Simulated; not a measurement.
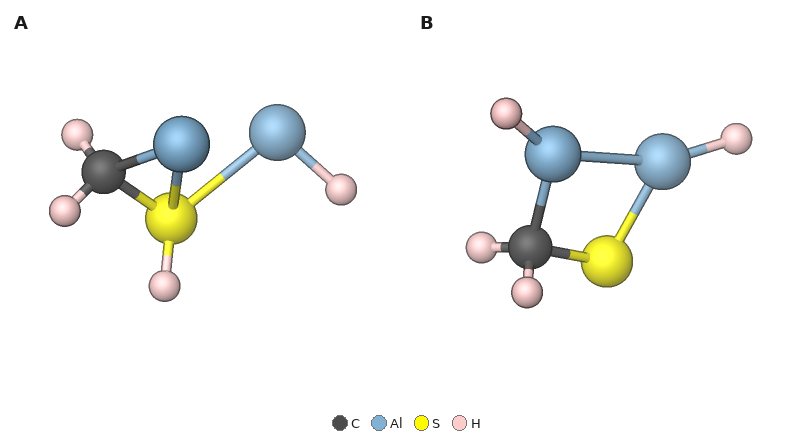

2 stationary structures of one formula. Geometries: PBE0-D4/def2-TZVP. Electronic energies: RHF-CCSD(T) (frozen core)/def2-TZVPP, without zero-point energy. No frequency run is at hand to confirm each as a minimum. Each is one conformer, not always the lowest.

Which structure is the most stable?

Answer. B is lowest (Cs); A lies 180.1 kJ/mol above it (C1).

Give E(B) − E(A) in kJ/mol at these levels too: RHF-CCSD(T) (frozen core)/def2-TZVPP; PBE0-D4/def2-TZVPP; PBE-D4/def2-TZVPP; ωB97M-V/def2-TZVPP; r2SCAN-D4/def2-TZVPP; PBE0-D4/def2-TZVP; B3LYP-D4/def2-TZVPP.

| level | E(B) − E(A) (kJ/mol) |
| --- | --- |
| RHF-CCSD(T) (frozen core)/def2-TZVPP | −180.1 |
| PBE0-D4/def2-TZVPP | −174.6 |
| PBE-D4/def2-TZVPP | −154.4 |
| ωB97M-V/def2-TZVPP | −181.4 |
| r2SCAN-D4/def2-TZVPP | −177.9 |
| PBE0-D4/def2-TZVP | −175.5 |
| B3LYP-D4/def2-TZVPP | −176.1 |

Run times: 14 timed runs behind this (inputs of 8 atoms) needed 3.1 to 48 s of wall time each (median 5.8 s), on 2 threads of Intel Xeon Platinum 8259CL. The hosts were shared, so the times are rough. The program was a development build.
